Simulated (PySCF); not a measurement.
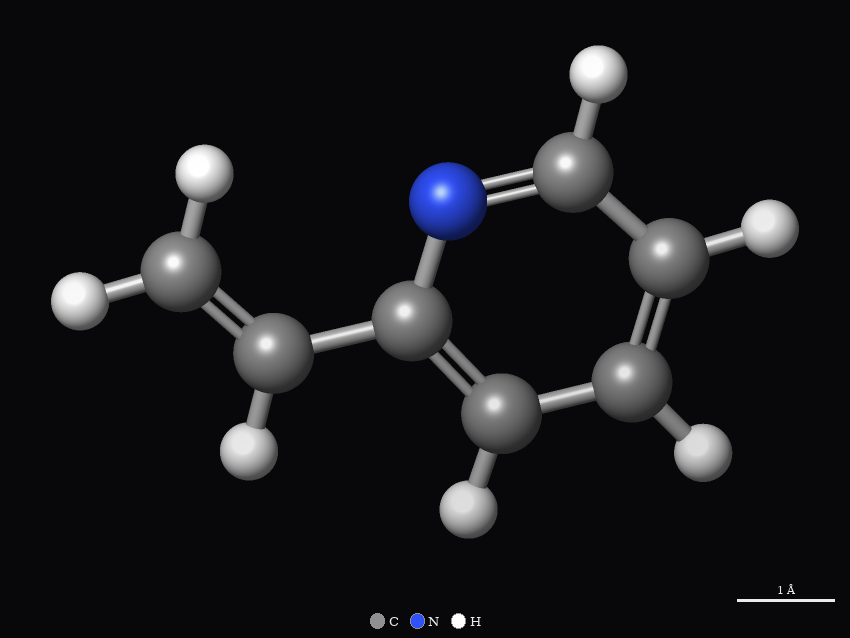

Double and triple bonds are drawn as two and three sticks.

**Which formula does it have?**

C₇H₇N, 15 atoms: 7 carbon, 7 hydrogen and 1 nitrogen.

**Describe its rings.**

Independent rings (smallest set): 1 of 6 members, 1 of them aromatic.

The parts below concern this one geometry. Atoms keep their numbers from picture to picture. The computed structure is the end point of a PBE0-D3(BJ)/def2-TZVP optimisation. No frequency run is at hand to confirm it as a minimum.

### Symmetry

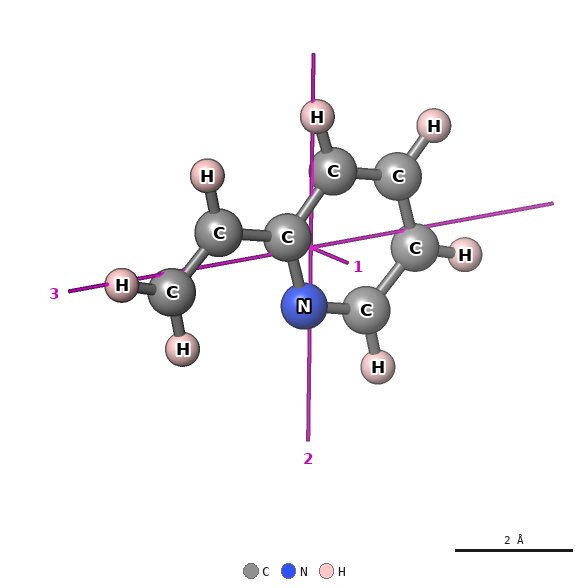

The three principal axes of inertia are drawn and numbered. Distant atoms are faded towards the background colour. No frequency run is at hand to confirm it as a minimum. Masses are those of the most abundant isotopes; constants are for the rigid equilibrium geometry.

**Which line is the a axis (least moment of inertia), which b and which c?**

a is line 3, b is line 2, c is line 1; the moments are 93.8, 308, 402 u Å².

**What kind of rotor is it, and what are its rotational constants in GHz?**

An asymmetric top (Cs): A = 5.39, B = 1.64, C = 1.26 GHz. Ray's parameter κ is −0.81, nearer the prolate limit.

### Dipole moment

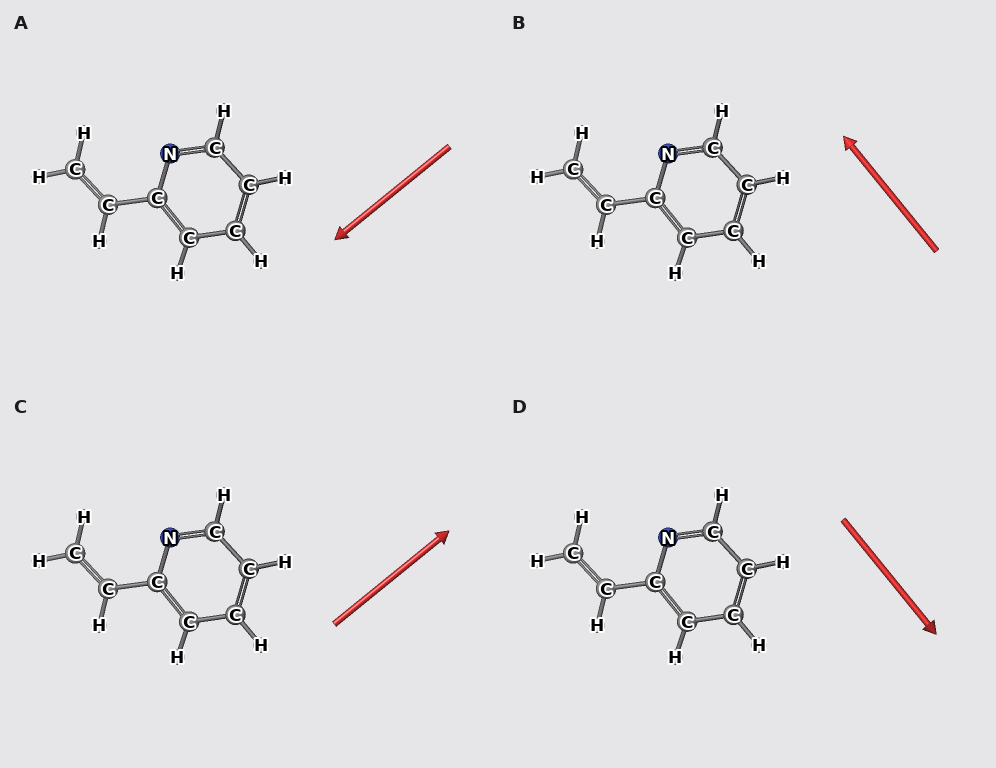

The same molecule four times, each with an arrow. No frequency run is at hand to confirm it as a minimum. Properties computed with ωB97X-D/pcSseg-2 in chloroform (IEF-PCM) (PySCF 2.14.0).

**Which arrow points along the dipole moment, from the negative to the positive end?**

D. The dipole moment is 2.59 D.

### Ring current

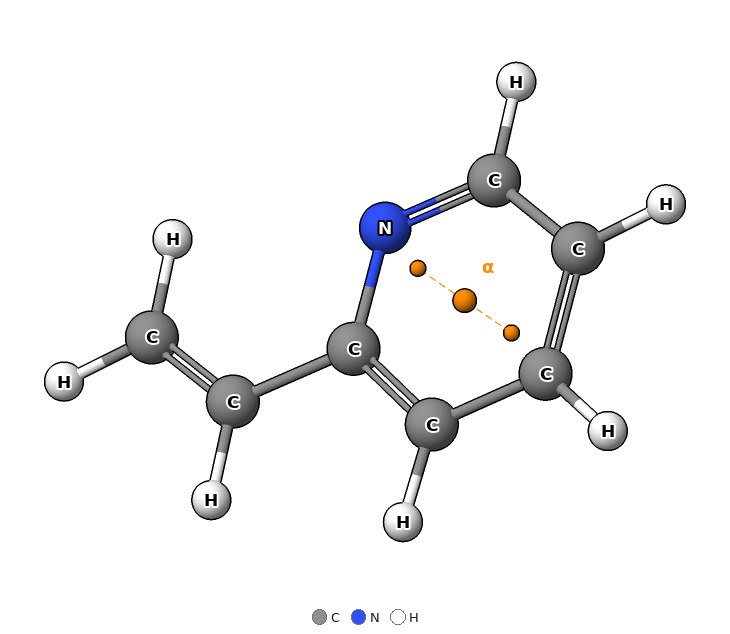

The small points mark where nucleus-independent chemical shifts (NICS) were computed: at the centre of each lettered ring and 1 Å above and below it. No frequency run is at hand to confirm it as a minimum. Level of theory: GIAO WP04/pcSseg-2 NMR shielding, non-relativistic, IEF-PCM chloroform (PySCF 2.14.0).

Give NICS(0), NICS(1) and the out-of-plane component NICS(1)zz for each ring (means of the two sides).

```tsv
ring	members	NICS(0)	NICS(1)	NICS(1)zz
α	C5N	−6.5	−9.2	−25.4
```

Values in ppm.

**What do the values say about the ring currents?**

Ring α: diatropic, as in an aromatic ring. NICS is one index among several.

### NMR shielding

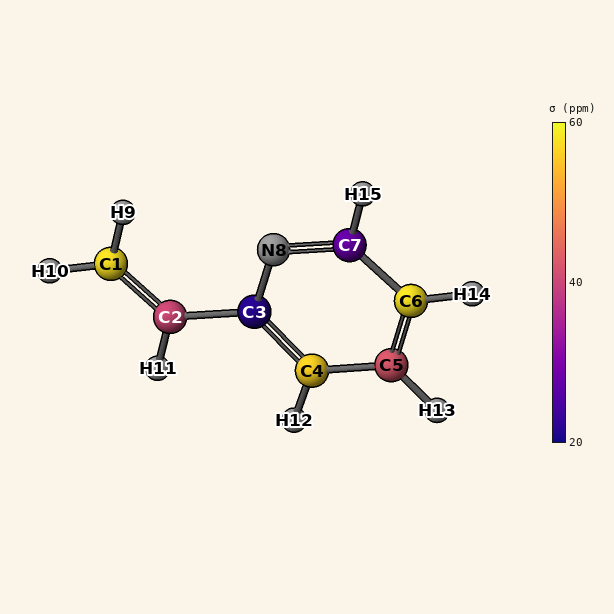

Atoms are coloured by their isotropic NMR shieldings (C only, the others grey). No frequency run is at hand to confirm it as a minimum. Method: GIAO B97-2/pcSseg-2 NMR shielding, non-relativistic, gas phase (PySCF 2.14.0).

Give the isotropic NMR shieldings of the C atoms atom by atom.

| atom | σ (ppm) |
| --- | --- |
| C1 | 57.7 |
| C2 | 40.4 |
| C3 | 21.9 |
| C4 | 56.3 |
| C5 | 42.5 |
| C6 | 57.9 |
| C7 | 27.7 |

Wall-clock times with 15 atoms in the input: B97-2/pcSseg-2 NMR shielding, 24 s; WP04/pcSseg-2 NMR shielding, 26 s; wB97X-D/pcSseg-2 NMR shielding, 36 s; PBE0-D3(BJ)/def2-TZVP geometry optimisation, 1.8 min. They ran on 2 threads of AMD EPYC 9B45. This isn't a like-for-like benchmark. The hosts were shared, so the times are rough.
